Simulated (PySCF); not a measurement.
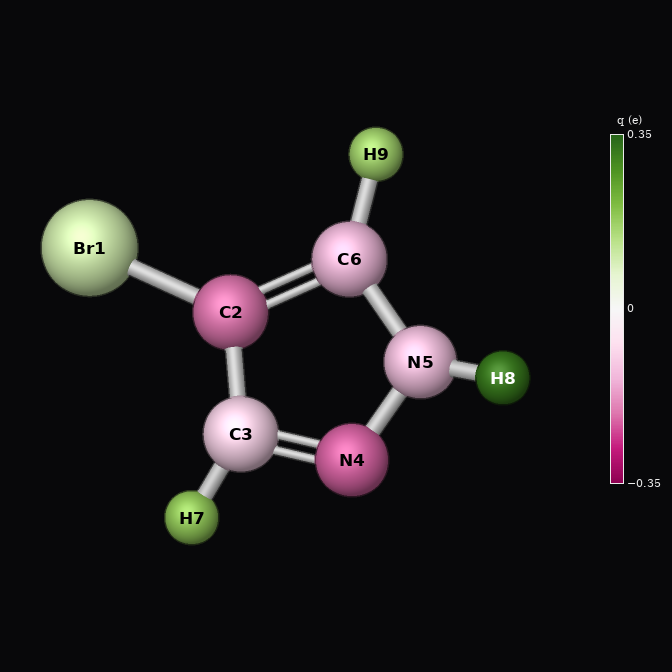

Atoms are coloured by their IAO charges. Geometry: a distorted geometry made from a computed GFN2-xTB structure, not a minimum. Level of theory: PBE0/pcSseg-1, gas phase (PySCF 2.14.0).

> Which atom carries the highest charge (most positive or least negative)?

H8 (0.32 e).

> And the lowest?

N4 (−0.22 e).

Give the IAO charges atom by atom.

```
atom  value (e)
 Br1       0.10
  C2      −0.21
  C3      −0.09
  N4      −0.22
  N5      −0.12
  C6      −0.13
  H7       0.18
  H8       0.32
  H9       0.17
```

The PBE0/pcSseg-1 NMR shielding run behind this (9 atoms in its input) needed 12 s of wall time on one thread (processor not recorded).
